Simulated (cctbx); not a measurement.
# What bonding does to the structure factors of NiTe₂

NiTe₂, trigonal, space group P3̄m1 (No. 164), a = 3.901 Å and c = 5.245 Å. Static structure factors of the conventional cell, from a density by PBE in GPAW (a 450 eV cutoff and 7 × 7 × 5 k-points), are set against those of free spherical atoms at the same places. The geometry is the one relaxed with PBE. The run is spin-polarised and started ferromagnetic. The right panel gives the relative changes of the structure factors for X-rays and for electrons, without the weakest reflections.

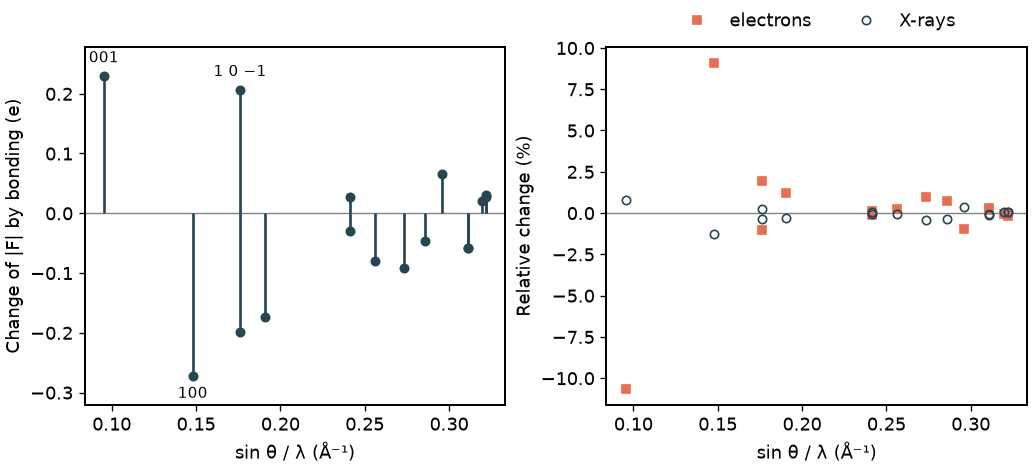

Among the reflections shown the largest change is on 100: |F| goes from 20.98 to 20.71 e, a change of −1.3 %. Past 0.24 Å⁻¹ no reflection shown changes by more than 0.10 e. Bonding rearranges the outer electrons, which are spread out and therefore scatter to small angles alone. Electrons feel the nuclei and the electrons together, and at low angles the two nearly cancel, so the same change of density weighs more: for electrons the structure factor of 001 changes by −10.6 %, for X-rays by 0.8 %.

```
reflection  d (Å)  free atoms (e)  crystal (e)  change (e)
       001  5.245           28.33        28.56       0.230
       100  3.378           20.98        20.71      −0.273
       101  2.840           52.81        52.61      −0.198
    1 0 −1  2.840           96.67        96.88       0.207
       002  2.623           61.95        61.78      −0.173
       102  2.071           56.49        56.52       0.027
    1 0 −2  2.071           62.99        62.96      −0.030
       110  1.950           96.80        96.72      −0.080
```

Unless a measurement is named, the values are calculated.

Wall times in the study that this comes from, which may hold more runs than are used here (NiTe2), on shared hosts:

| program | run | level | atoms | k-mesh | cutoff | hardware | wall time |
| --- | --- | --- | --- | --- | --- | --- | --- |
| GPAW | SCF and density | PBE, spin-polarised | 3 | 7×7×5 | 450 eV | 4 MPI ranks of Arm Neoverse V1 | 15 s |
| cctbx | structure factors | – | – | – | – | 1 thread of Arm Neoverse V1 | 0.32 s |

Each time is that of one step. Some steps read the files of earlier runs, which need not all be listed here.
